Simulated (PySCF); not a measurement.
# CLrO (Lr(CO)3+): the cost of one run

Computed with PySCF 2.14.0. Level: PBE0, Lr Stuttgart RSC 1997 with ECP60, C def2-SVP, O def2-SVP; scalar-relativistic core potentials, no spin–orbit coupling.

1 further run of the same task is left out (for a known fault of the program).

## 1. The system as given

3 atoms, charge 3, spin multiplicity 1.

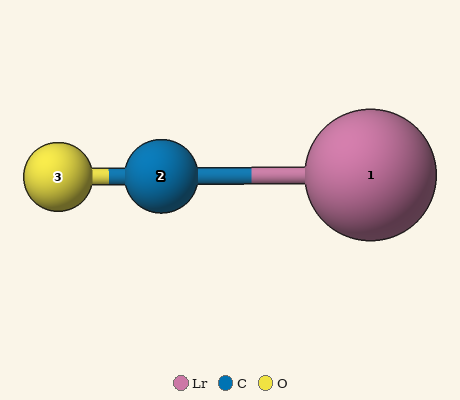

As it starts; lawrencium pink, carbon blue, oxygen yellow; atoms are numbered from 1 in the order of the file.

As a file:

```
Lr    0.00000    0.00000    0.00000
C     0.00000    0.00000    2.33130
O     0.00000    0.00000    3.48130
```

Formal oxidation states: Lr +3.

## 2. SCF at the start, singlet

run.py (the lines that set the calculation) reads:

```python
mol = gto.M(atom='''
Lr     0.00000     0.00000     0.00000
C      0.00000     0.00000     2.33130
O      0.00000     0.00000     3.48130''',
    basis={'Lr': 'Stuttgart RSC 1997', 'C': 'def2-SVP', 'O': 'def2-SVP'},
    ecp={'Lr': 'Stuttgart RSC 1997'},
    charge=3, spin=0)
mf = dft.RKS(mol, xc='PBE0')
mf.grids.atom_grid = (50, 194)  # f atoms: unpruned, at least (60, 302)
mf = mf.density_fit()  # fitting sets: Lr AutoAux, C def2-universal-JKFIT, O def2-universal-JKFIT
mf.conv_tol = 1e-08; mf.max_cycle = 55
mf.kernel(dm0)  # dm0: free metal ions and neutral atoms
```

On the command line:

```sh
$ OMP_NUM_THREADS=2 python run.py
```

What time and memory should one allow on 2 threads of Arm Neoverse V1, shared host?

About 16 s, with a peak of 0.48 GiB.
